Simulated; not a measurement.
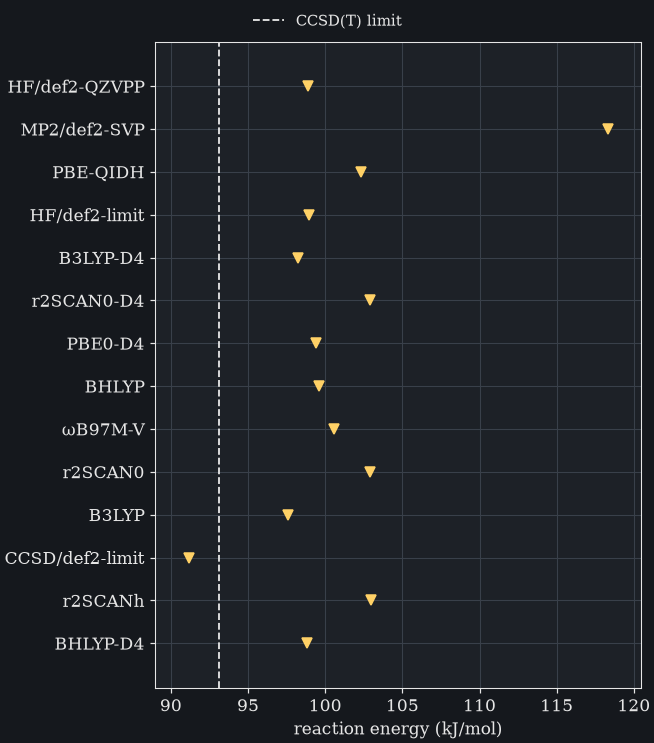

Electronic reaction energy of BH₂SCl (SBCl) + GaH₃ ([GaH3]) → GaBH₃Cl (Cl[BH][GaH2]) + H₂S (S) (SMILES in brackets) at several levels (functionals in def2-TZVPP unless a basis is named), isolated molecules at PBE0-D4 triple-zeta geometries, minima by their frequencies, no zero-point or thermal terms. The line is frozen-core CCSD(T) at the basis limit (MP2 extrapolated from triple and quadruple zeta, plus CCSD(T) less MP2 in a smaller set). PBE-QIDH holds a correlation term that converges slowly with the basis, so part of the distance to the limit is basis error. No dispersion term is added to PBE-QIDH, BHLYP, r2SCAN0, B3LYP and r2SCANh. The distance of MP2/def2-SVP to the limit includes basis error.

Question: Which level comes closest to the line (CCSD(T) limit), and which misses most?

Answer: Closest CCSD/def2-limit (91.2 kJ/mol), against 93.1 kJ/mol; farthest MP2/def2-SVP (118.3 kJ/mol).

Question: Give the values.

Answer:
| level | kJ/mol | less CCSD(T) limit |
| --- | --- | --- |
| HF/def2-QZVPP | 98.9 | 5.8 |
| MP2/def2-SVP | 118.3 | 25.2 |
| PBE-QIDH | 102.3 | 9.2 |
| HF/def2-limit | 98.9 | 5.8 |
| B3LYP-D4 | 98.2 | 5.2 |
| r2SCAN0-D4 | 102.9 | 9.8 |
| PBE0-D4 | 99.4 | 6.3 |
| BHLYP | 99.6 | 6.5 |
| ωB97M-V | 100.5 | 7.5 |
| r2SCAN0 | 102.9 | 9.8 |
| B3LYP | 97.6 | 4.5 |
| CCSD/def2-limit | 91.2 | −1.9 |
| r2SCANh | 102.9 | 9.8 |
| BHLYP-D4 | 98.8 | 5.7 |
| CCSD(T) limit | 93.1 | 0.0 |

Note: no scalar relativity up to krypton; outer-core shells are correlated without core-valence functions, which makes the correlated values less sure.
